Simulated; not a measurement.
## Run report: O, single-point calculation

System: O (P6₃/mmc, 2 atoms in the cell).
Method: DFT, LDA, all-electron PAW with datasets made for the crystal, scalar-relativistic, no spin polarisation.

It belongs to a series of runs on one base structure; here: volume scaled by 0.43, crystal datasets. Figures and captions count atoms from 1; the log counts them from 0 in places.

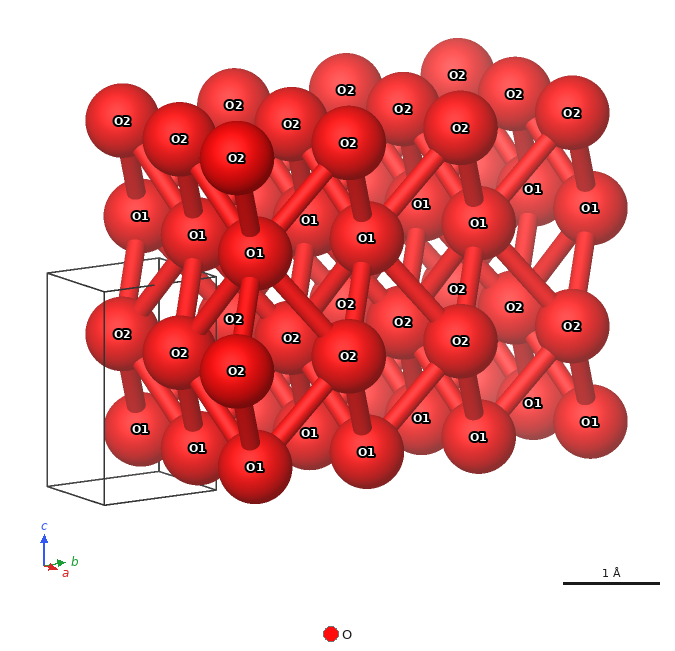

*The structure (ball-and-stick view of the cell of the calculation, repeated 3 × 4 × 2, seen slightly off an axis; atoms are numbered from 1 in the order of the input). An atom can appear more than once, as a periodic image.*

Near neighbours in the periodic cell (some may lie outside the picture): O has 6 O at 1.54 Å.

Input:
```yaml
crystal:
  lattice:
    - [1.8057468285, 0.0, 0.0]
    - [-0.9028734142, 1.5638226263, 0.0]
    - [0.0, 0.0, 2.2571036399]
  atoms:
    - { symbol: O, position: [0.3333333333, 0.6666666667, 0.25] }
    - { symbol: O, position: [0.6666666667, 0.3333333333, 0.75] }
kpoints:
  mp_grid: { grid: [19, 19, 11] }
scf:
  occupations: { method: fermi_dirac, width: 0.1 }
hamiltonian:
  xc: lda
  pseudopotentials: { kind: all_electron, datasets: crystal }
output:
  forces: true
  stress: true
  eigenvalues: true
```

Run on 1 thread of Intel Xeon @ 2.50GHz (Skylake/Cascade Lake), 32 GiB of memory available, shared host.

Command:
```bash
dft run input.yaml --threads 1 --pin off --max-ram 2048MiB --backend cpu --events-out ev --progress --plain --runs-dir out
```

What the program printed:
```
hamiltonian.pseudopotentials.datasets: crystal makes datasets for this crystal and solves the spheres of its atoms anew in each pass: cutoff 760.0 eV, the density's 3040.0 eV; recipe 2b2289cc6fbf.33, for an error of 0.50 meV an atom under PBE, 1.0 meV for the cell; an energy difference from a run of another recipe may be off by several times the error for the cell, under r2SCAN by more, where some 0.1 meV an atom stays at smaller errors; O in spheres of 0.767 Å, 6 of its electrons in bands
Engine: dft, x86_64-unknown-linux-gnu
Pseudopotentials: kind: all_electron
Pseudopotential: O, paw, valence charge 6, recommended cutoff 760 eV (normal), crystal/all_electron/lda/scalar/gaussian/O, Koelling and Harmon's equation, gaussian nucleus
Functional definition: SPW92
  exchange = slater_x
  correlation = pw_c
Crystal: 2 atoms, lattice volume = 6.374 Å³
Basis set: ecut = 760 eV, 293 PW (Γ)
Bands: 10, of which v1, the nominal top of the filled ones, is band 6 counted from 1 (5 counted from 0)
Symmetry: 24 space group operations
Space group: P63/mmc (ITA 194), of the structure as read, at distance tolerance 1.9e-5 Å
k-points: 240 of 3971
Non-local potential: O, projectors of the file, l = 0: 1, l = 1: 1
PAW form: soft (Blöchl's): semilocal exchange-correlation on the pseudo side does not see the compensation charge
PAW one-centre angular grid: O, 110 points (default); XC on its mesh's 1857 points in the sphere
Initial density: superposition of atomic densities (neutral atoms: chi_scale 0, normalization atom)
Initial wavefunctions: pseudopotential atomic-orbital guess
Functional: x = slater, c = lda
iter 1 solved again at ethr=9.66e-3 eV; its pass at ethr=1.00e-1 eV (dr2=1.16e0 eV) is discarded
SCF iter   1: F=—  HF=-4052.236639 eV  |F-HF|=—  |Δ(HF+E_count)|=         —  Δρ=2.18e-1  dr2=1.04e0  ethr=9.66e-3  ⟨swp⟩=3.0  Hψ=14469  notcnv=0
preconditioner: auto → none  [metal: Δε(μ)=0.048 eV  Ē_g=29.329 eV  σ=0.100 eV  W_gap=0.12  n_scr=2 (ndim 8)  ℏωp=51.0 eV  f_vac=0.000  D(μ)=0.51/eV (n_scr^D=2)  sad-step TF]
SCF iter   2: F=—  HF=-4051.897731 eV  |F-HF|=—  |Δ(HF+E_count)|=   3.39e-1  Δρ=1.07e-1  dr2=2.57e-1  ethr=8.64e-3  ⟨swp⟩=2.0  Hψ=4800  notcnv=0
iter 3 solved again at ethr=7.14e-6 eV; its pass at ethr=2.14e-3 eV (dr2=8.57e-4 eV) is discarded
SCF iter   3: F=—  HF=-4051.791286 eV  |F-HF|=—  |Δ(HF+E_count)|=   1.06e-1  Δρ=9.03e-3  dr2=9.40e-4  ethr=7.14e-6  ⟨swp⟩=3.0  Hψ=11904  notcnv=0  defer=1
SCF iter   4: F=—  HF=-4051.791541 eV  |F-HF|=—  |Δ(HF+E_count)|=   2.55e-4  Δρ=1.51e-3  dr2=4.44e-5  ethr=7.14e-6  ⟨swp⟩=2.0  Hψ=3909  notcnv=0  defer=1
SCF iter   5: F=—  HF=-4051.791723 eV  |F-HF|=—  |Δ(HF+E_count)|=   1.82e-4  Δρ=3.50e-4  dr2=1.31e-6  ethr=3.70e-7  ⟨swp⟩=3.0  Hψ=7162  notcnv=0
SCF iter   6: F=—  HF=-4051.791723 eV  |F-HF|=—  |Δ(HF+E_count)|=   8.66e-8  Δρ=5.61e-5  dr2=3.24e-8  ethr=1.09e-8  ⟨swp⟩=2.1  Hψ=3915  notcnv=0
SCF iter   7: F=-4051.791723 eV  HF=-4051.791723 eV  |F-HF|=2.36e-11  |Δ(HF+E_count)|=   3.94e-9  Δρ=2.45e-6  dr2=6.89e-11  ethr=2.70e-10  ⟨swp⟩=3.0  Hψ=5148  notcnv=0
145 of the run's printed levels, from 51.12 eV on, may lie off, as they stand: their residual norms reach 7.9 eV (residual_norms_ev in the JSON report holds each one's)
SCF 1 converged in 7 iterations: F = -4051.791723 eV  dr2 = 6.89e-11
  Residual-converged pass: ⟨swp⟩=2.0  Hψ=3819  notcnv=0  max |occ|·‖R‖ = 5.2e-6 eV (tolerance 5.3e-6 eV)  dr2=7.20e-11  dr2_onsite=2.08e-10  max |Δocc| = 1.0e-10
  greatest PAW one-centre occupation: 0.813 electrons in one spin orbital (limit 2), on the O atom at site 1 (counted from 0), in its partial waves of l = 0
SCF converged after 7 iterations
Free energy (F): -4051.791723 eV
Harris-Foulkes:  -4051.791723 eV  (|F-HF|=2.36e-11)
Internal energy: -4051.774944 eV  (E = F + TS)
E sigma→0 (E₀):  -4051.783333 eV
Entropy (-TS):   -0.016779 eV (-8.390 meV/atom)
Past the cutoff: the bands carry plane waves up to 1.75 times it, of which those up to 1.5 times it add -0.000044 eV an atom, each by itself; the spheres take 0.000048 eV an atom off the energy for waves past 1.75 times it
By the cutoff:   a pressure is off by up to 0.007 GPa (1.2 times the spheres' own share and the shells' term, over an atom's volume, and 0.004 GPa: a bound that held against runs at twice the plane waves)
Past the cutoffs: a stress includes 0.0019 GPa for waves and charges beyond them, in addition to the slope of what the spheres take
In the spheres:  the bands' charges fall short by 4.7e-7 e at most (sound up to 1e-3)
Fermi energy:    27.798332 eV
--- Per-component energies (eV) ---
  E_band       = 163.020868
  E_kinetic    = 442.329442
  E_local      = -71.157778  (includes V_loc(G=0)·N_el)
  E_nonlocal   = -54.795898
  E_hartree    = 69.597268
  E_xc         = -163.510751
  E_vxc        = -214.309288  (∫ρ·V_xc dr)
  E_paw        = -3886.444343  (= ΣΔE_a)
  E_vpaw       = -700.498280  (= ΣTr[D̂ρ^β])
  E_ewald      = -1010.051026
  E_smearing   = -0.016779  (= −TS)
  E_closure    = 622.258145  (closes the sum)
  Σ components = -4051.791723   (vs F -4051.791723, Δ=4.55e-13)
  The terms above E_closure are by the made datasets' own strengths, without shells solved beside the bands.
--- Forces (eV/Å), atoms counted from 1 ---
  atom   1  O     -0.00000000     0.00000000    -0.00000000
  atom   2  O      0.00000000    -0.00000000     0.00000000
  max |Σ_I F_I| component: 0.00e0 eV/Å
--- Stress (GPa, compression-positive) ---
      893.614017       0.000000      -0.000000
        0.000000     893.614017      -0.000000
       -0.000000      -0.000000     894.604003
  P = ⅓ Tr σ = 893.9440 GPa (8939.440 kbar)
--- Band table (eV; the first three rows and the last of 240) ---
  k-point 0: bands = ["-11.1798", "9.5889", "13.9266", "24.8568", "24.8568", "30.7266", "30.7266", "35.7097", "50.4717"]
  k-point 1: bands = ["-10.9801", "7.5066", "16.1222", "24.9773", "24.9773", "30.6244", "30.6244", "35.5336", "50.8012"]
  k-point 2: bands = ["-10.3819", "4.3203", "19.6111", "25.3308", "25.3308", "30.3169", "30.3169", "35.0053", "51.7705"]
  k-point 239: bands = ["6.8744", "8.1024", "9.5853", "10.7785", "14.4146", "16.5427", "33.6681", "33.8117", "58.2455"]
```

Summary:

- outcome: converged
- space group (tolerance 0.01 Å): P6₃/mmc (194)
- electrons in bands: 12
- free energy: −4051.7917 eV
- Fermi energy: 27.798 eV
- pressure: 893.94 GPa
- largest force (length of the vector): under 0.001 eV/Å
- wall time: 12 s
- peak memory: 0.51 GiB

Notes:

Warnings of the run: some printed levels are not accurate. The cell is under a pressure of 894 GPa at this level, so it is not at its volume of zero pressure.
